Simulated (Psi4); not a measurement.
## CH$_{5}$AlClN: single-point calculation

- system: CH$_{5}$AlClN
- method: HF/cc-pVTZ, RHF (Psi4 1.11)

The geometry comes from this level: PBE0-D4/def2-TZVP.

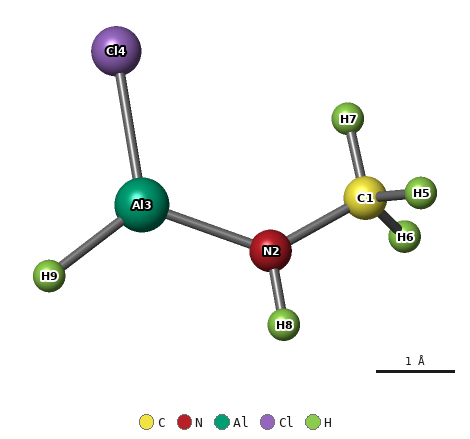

**Figure 1.** The structure as given in the input (ball-and-stick view, seen at a tilt; atoms are numbered from 1 in the order of the input). Sticks mark near contacts. Bond lengths as drawn: Al–Cl 2.10 Å, Al–H 1.57 Å, Al–N 1.76 Å, C–H 1.09 to 1.10 Å, C–N 1.45 Å and H–N 1.01 Å.

## Input (input.dat)
```
memory 1.6 GB

molecule molecule1 {
  0 1
  C      0.028900     0.778500    -1.025000
  N      0.123600    -0.496400    -0.343900
  Al    -0.042100    -0.867100     1.366100
  Cl    -0.436800     0.728800     2.673300
  H      0.959000     1.039800    -1.542200
  H     -0.780900     0.792500    -1.763200
  H     -0.175600     1.570200    -0.301800
  H      0.313300    -1.255600    -0.982100
  H      0.099100    -2.337000     1.901900
  symmetry c1
}

set basis cc-pVTZ
set scf_type df
set diis_max_vecs 4

energy('scf')
```

Command:
```bash
psi4 input.dat output.dat -n 1
```

## What the program printed
```
Psi4 1.11 release

   => Loading Basis Set <=

    Name: CC-PVTZ
    Role: ORBITAL
    Keyword: BASIS

         ---------------------------------------------------------
                                   SCF
                              RHF Reference
                        1 Threads,   1525 MiB Core
         ---------------------------------------------------------

  ==> Geometry <==

    Molecular point group: c1
    Full point group: C1

    Geometry (in Angstrom), charge = 0, multiplicity = 1:

       Center              X                  Y                   Z               Mass
    ------------   -----------------  -----------------  -----------------  -----------------
         C            0.178531180445     0.732379182380    -2.213456274528    12.000000000000
         N            0.273231180445    -0.542520817620    -1.532356274528    14.003074004430
         AL           0.107531180445    -0.913220817620     0.177643725472    26.981538530000
         CL          -0.287168819555     0.682679182380     1.484843725472    34.968852682000
         H            1.108631180445     0.993679182380    -2.730656274528     1.007825032230
         H           -0.631268819555     0.746379182380    -2.951656274528     1.007825032230
         H           -0.025968819555     1.524079182380    -1.490256274528     1.007825032230
         H            0.462931180445    -1.301720817620    -2.170556274528     1.007825032230
         H            0.248731180445    -2.383120817620     0.713443725472     1.007825032230

  Running in c1 symmetry.

  Rotational constants: A =      0.27655  B =      0.08376  C =      0.06507 [cm^-1]
  Rotational constants: A =   8290.88380  B =   2510.93022  C =   1950.77459 [MHz]
  Nuclear repulsion =  194.637918096042625

  Charge       = 0
  Multiplicity = 1
  Electrons    = 48
  Nalpha       = 24
  Nbeta        = 24

  ==> Algorithm <==

  SCF Algorithm Type is DF.
  DIIS enabled.
  MOM disabled.
  Fractional occupation disabled.
  Guess Type is SAD.
  Energy threshold   = 1.00e-06
  Density threshold  = 1.00e-06
  Integral threshold = 1.00e-12

  ==> Primary Basis <==

  Basis Set: CC-PVTZ
    Blend: CC-PVTZ
    Number of shells: 74
    Number of basis functions: 198
    Number of Cartesian functions: 223
    Spherical Harmonics?: true
    Max angular momentum: 3

   => Loading Basis Set <=

    Name: (CC-PVTZ AUX)
    Role: JKFIT
    Keyword: DF_BASIS_SCF

  ==> Integral Setup <==

  DFHelper Memory: AOs need 0.166 GiB; user supplied 1.118 GiB.
  SCF_SUBTYPE=INCORE selected. In-core MEM_DF algorithm will be used.
  Using in-core AOs.

  ==> MemDFJK: Density-Fitted J/K Matrices <==

    J tasked:                   Yes
    K tasked:                   Yes
    wK tasked:                   No
    Memory [MiB]:              1144
    Algorithm:                 Core
    Schwarz Cutoff:           1E-12
    Mask sparsity (%):       3.1323
    Fitting Condition:        1E-10

   => Auxiliary Basis Set <=

  Basis Set: (CC-PVTZ AUX)
    Blend: CC-PVTZ-JKFIT
    Number of shells: 174
    Number of basis functions: 550
    Number of Cartesian functions: 657
    Spherical Harmonics?: true
    Max angular momentum: 4

  Minimum eigenvalue in the overlap matrix is 1.3165111965E-03.
  Reciprocal condition number of the overlap matrix is 1.7941864679E-04.
    Using symmetric orthogonalization.

  ==> Pre-Iterations <==

  SCF Guess: Superposition of Atomic Densities via on-the-fly atomic UHF (no occupation information).

   -------------------------
    Irrep   Nso     Nmo
   -------------------------
     A        198     198
   -------------------------
    Total     198     198
   -------------------------

  ==> Iterations <==

                           Total Energy        Delta E     RMS |[F,P]|

   @DF-RHF iter SAD:  -795.96766530153741   -7.95968e+02   0.00000e+00
   @DF-RHF iter   1:  -796.68423641839991   -7.16571e-01   2.58675e-03 ADIIS/DIIS
   @DF-RHF iter   2:  -796.77440044979153   -9.01640e-02   1.54344e-03 ADIIS/DIIS
   @DF-RHF iter   3:  -796.81337892591694   -3.89785e-02   2.18431e-04 ADIIS/DIIS
   @DF-RHF iter   4:  -796.81478886749085   -1.40994e-03   6.35497e-05 DIIS
   @DF-RHF iter   5:  -796.81490738880757   -1.18521e-04   1.32591e-05 DIIS
   @DF-RHF iter   6:  -796.81491417382233   -6.78501e-06   3.84777e-06 DIIS
   @DF-RHF iter   7:  -796.81491481044247   -6.36620e-07   1.29860e-06 DIIS
   @DF-RHF iter   8:  -796.81491489345501   -8.30125e-08   4.24729e-07 DIIS
  Energy and wave function converged.

  ==> Post-Iterations <==

    Orbital Energies [Eh]
    ---------------------

    Doubly Occupied:

       1A   -104.810928     2A    -58.488378     3A    -15.535701
       4A    -11.249608     5A    -10.537924     6A     -8.004304
       7A     -8.003540     8A     -8.003439     9A     -4.903078
      10A     -3.218548    11A     -3.217404    12A     -3.216202
      13A     -1.158232    14A     -1.069157    15A     -0.893923
      16A     -0.657547    17A     -0.594307    18A     -0.587792
      19A     -0.543859    20A     -0.494936    21A     -0.474913
      22A     -0.463758    23A     -0.444714    24A     -0.378860

    Virtual:

      25A      0.079568    26A      0.111409    27A      0.129553
      28A      0.156748    29A      0.180244    30A      0.211793
      31A      0.218681    32A      0.235571    33A      0.267033
      34A      0.271568    35A      0.294694    36A      0.302484
      37A      0.306415    38A      0.321429    39A      0.352277
      40A      0.363957    41A      0.383209    42A      0.425447
      43A      0.462556    44A      0.501100    45A      0.528043
      46A      0.538046    47A      0.596572    48A      0.607797
      49A      0.616879    50A      0.634166    51A      0.639141
      52A      0.662296    53A      0.677750    54A      0.680999
      55A      0.690744    56A      0.725504    57A      0.735072
      58A      0.748258    59A      0.758235    60A      0.807775
      61A      0.826817    62A      0.844768    63A      0.881576
      64A      0.907909    65A      0.919661    66A      0.939745
      67A      0.949051    68A      0.967617    69A      0.972356
      70A      1.012234    71A      1.032533    72A      1.068923
      73A      1.072548    74A      1.134737    75A      1.137554
      76A      1.175110    77A      1.191529    78A      1.221493
      79A      1.233381    80A      1.251578    81A      1.269799
      82A      1.286444    83A      1.344782    84A      1.379152
      85A      1.381861    86A      1.392209    87A      1.456504
      88A      1.510044    89A      1.525532    90A      1.554168
      91A      1.562791    92A      1.605485    93A      1.608411
      94A      1.712497    95A      1.721971    96A      1.788630
      97A      1.817016    98A      1.969056    99A      2.017193
     100A      2.053369   101A      2.250232   102A      2.290663
     103A      2.307208   104A      2.332738   105A      2.365361
     106A      2.376580   107A      2.390424   108A      2.391109
     109A      2.434475   110A      2.435213   111A      2.492446
     112A      2.518658   113A      2.527738   114A      2.556837
     115A      2.617164   116A      2.630568   117A      2.631935
     118A      2.705859   119A      2.777428   120A      2.831947
     121A      2.877571   122A      2.917165   123A      3.041830
     124A      3.055907   125A      3.084497   126A      3.114571
     127A      3.171918   128A      3.181964   129A      3.220432
     130A      3.230040   131A      3.292651   132A      3.300768
     133A      3.338562   134A      3.405563   135A      3.443479
     136A      3.448828   137A      3.534866   138A      3.603020
     139A      3.619031   140A      3.629403   141A      3.671607
     142A      3.688488   143A      3.721082   144A      3.730018
     145A      3.778248   146A      3.797809   147A      3.816978
     148A      3.847603   149A      3.926568   150A      3.957208
     151A      3.995558   152A      4.011968   153A      4.049254
     154A      4.062002   155A      4.103472   156A      4.181499
     157A      4.201729   158A      4.246487   159A      4.260630
     160A      4.274748   161A      4.321690   162A      4.390307
     163A      4.401820   164A      4.423765   165A      4.430275
     166A      4.478334   167A      4.568988   168A      4.634658
     169A      4.704600   170A      4.750033   171A      4.787942
     172A      4.828924   173A      4.902210   174A      4.955486
     175A      5.023827   176A      5.187762   177A      5.226295
     178A      5.301608   179A      5.343666   180A      5.387555
     181A      5.412784   182A      5.511967   183A      5.529914
     184A      5.560733   185A      5.639346   186A      5.677673
     187A      5.719552   188A      5.765951   189A      5.801757
     190A      5.970539   191A      6.064793   192A      6.188286
     193A      6.246112   194A      6.345300   195A      6.432072
     196A      6.785498   197A     11.768033   198A     14.002725

    Final Occupation by Irrep:
              A
    DOCC [    24 ]
    NA   [    24 ]
    NB   [    24 ]

  @DF-RHF Final Energy:  -796.81491489345501

   => Energetics <=

    Nuclear Repulsion Energy =            194.6379180960426254
    One-Electron Energy =               -1489.0036043592028818
    Two-Electron Energy =                 497.5507713697053305
    Total Energy =                       -796.8149148934550112

Computation Completed

Properties will be evaluated at   0.000000,   0.000000,   0.000000 [a0]

Properties computed using the SCF density matrix

 Multipole Moments:

 ------------------------------------------------------------------------------------
     Multipole            Electronic (a.u.)      Nuclear  (a.u.)        Total (a.u.)
 ------------------------------------------------------------------------------------

 L = 1.  Multiply by 2.5417464519 to convert [e a0] to [Debye]
 Dipole X            :         -1.1022821            1.2526931            0.1504111
 Dipole Y            :         -0.1803941           -0.1708298           -0.3512239
 Dipole Z            :          8.8243769           -9.6096375           -0.7852606
 Magnitude           :                                                    0.8732789

 ------------------------------------------------------------------------------------

	total time  =          3 seconds =       0.05 minutes

    Psi4 run time: 0:00:02.98
```

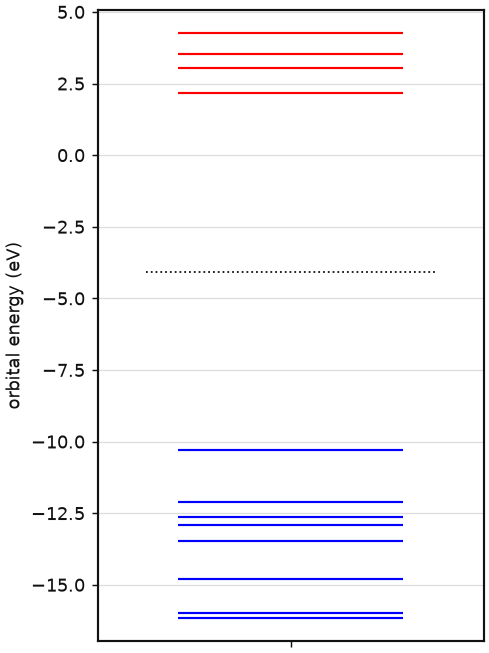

**Figure 2.** Orbital energies near the frontier; the dotted line parts filled from empty levels, and levels within 0.02 eV of each other stand side by side. Highest filled −10.31 eV, lowest empty 2.17 eV, 12.48 eV apart.

## Results in brief

| quantity | value |
| --- | --- |
| outcome | converged |
| total energy | −796.814915 hartree |
| basis functions | 198 |
| HOMO | −10.31 eV |
| LUMO | 2.17 eV |
| dipole moment | 2.22 D |
| hardware | 1 thread of Intel Xeon (Sapphire Rapids), 16 GiB of memory available, shared host |
| wall time | 4.2 s |
| peak memory | 0.46 GiB |
